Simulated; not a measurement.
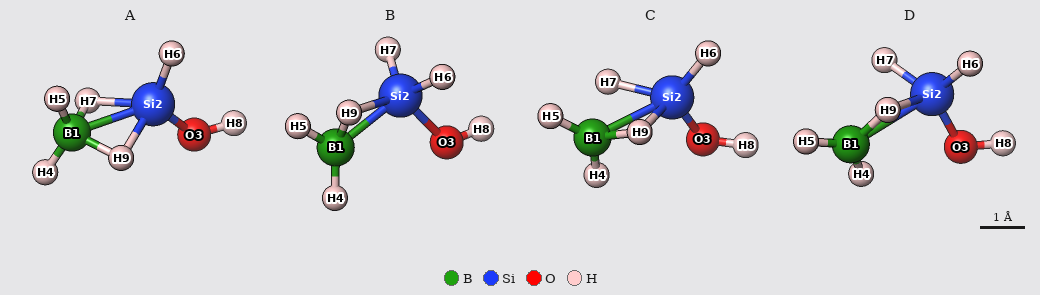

4 geometries from one relaxation of BSiH$_{6}$O (charge +1), in shuffled order. A ball-and-stick model, seen at a tilt.

The calculation used RKS PBE-D4/def2-SVP. (force threshold 0.03 eV/Å; at most 250 steps)

Order the frames from highest to lowest energy.

B, D, C, A. They are steps 0, 5, 9, 29, at +369.3 kJ/mol, +92.8 kJ/mol, +30.7 kJ/mol relative to the last. The atom that moves furthest after the best rigid fit is H7 (1.55 Å). Largest moves by element: H 1.55 Å, B 0.37 Å, Si 0.37 Å, O 0.26 Å. Among the contacts that change: B1–H7 3.003 → 1.344 Å, Si2–O3 1.849 → 1.611 Å, Si2–H9 1.847 → 1.653 Å, B1–H9 1.150 → 1.344 Å. Among the angles between lasting bonds that change: B1–Si2–H7 118.7° → 41.5°, H5–B1–H9 63.2° → 106.8°, H4–B1–H9 146.0° → 103.3°. Over 24 accepted moves (29 points after the start) the energy falls by 369.3 kJ/mol. The largest force component goes from 4.8 to 0.012 eV/Å. The line search rejected the trial steps at points 11, 13, 18, 21, 28 of the run, counted from 0. The forces were under the threshold at step 19 (counted from 0), but the run went on from there. The run took 32 s on 2 threads of Arm Neoverse V2, with other jobs on the host.
